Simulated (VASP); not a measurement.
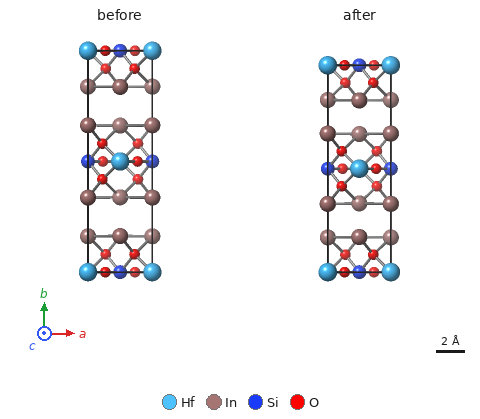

The structure of crystalline HfIn$_{4}$SiO$_{6}$ (a generated structure, set up in C2/m) before (left) and after (right) a relaxation, at one scale.

Style: ball-and-stick. Shown: the conventional cell (2 times the calculation's cell), along the c axis. Lengths and directions refer to the drawn axes.

The run lets cell and atoms move.

All numbers below come from Kohn-Sham DFT of a periodic cell, LDA, VASP PAW LDA potentials, recommended (VASP 6.6.1).

Input file:
```
PREC = Accurate
ENCUT = 600
EDIFF = 1E-6
ISMEAR = -1
SIGMA = 0.05
LREAL = False
LASPH = True
NELM = 60
ALGO = Normal
ISIF = 3
LWAVE = False
LCHARG = False
GGA = CA
IBRION = 2
NSW = 60
EDIFFG = -0.005
KPAR = 4
```

Command:
```bash
cat potpaw_LDA.64/Hf_pv/POTCAR potpaw_LDA.64/In_d/POTCAR potpaw_LDA.64/Si/POTCAR potpaw_LDA.64/O/POTCAR > POTCAR
mpirun -np 4 vasp_std > vasp.out
```

Summarise the run.

Answer. The run was cut off at its time limit before the relaxation converged, so the last structure is only a point on the way. The largest moves relative to the cell, 0.10 Å, are those of In atoms. Largest moves by element: In 0.10 Å, O 0.06 Å. Si and Hf stay in place. Cell: a 4.828 → 4.736 Å (−1.9 %), b 16.259 → 15.192 Å (−6.6 %), c 4.833 → 4.743 Å (−1.9 %), β 101.9° → 102.6°. Volume −10.3 %. Among the contacts that change: In–In 3.044 → 2.965 Å, In–O 2.301 → 2.247 Å, In–O 2.312 → 2.260 Å, O–Si 1.890 → 1.844 Å. The space group stays C2/m (No. 12). Over 29 geometry steps the energy falls by 36.4 meV per atom. The largest force component goes from 0.4 to 0.0086 eV/Å. Pressure: −8.50 GPa at the start and −0.01 GPa at the end. The volume changes by over a tenth within one run on a fixed set of plane waves, so the end point should be relaxed again from the new cell.

The LDA cell relaxation behind this (12 atoms in its input) was stopped at its time limit after 2.1 h of wall time on 4 MPI ranks of Intel Xeon Platinum 8488C (Sapphire Rapids). The host was shared with other jobs, which can slow a run.
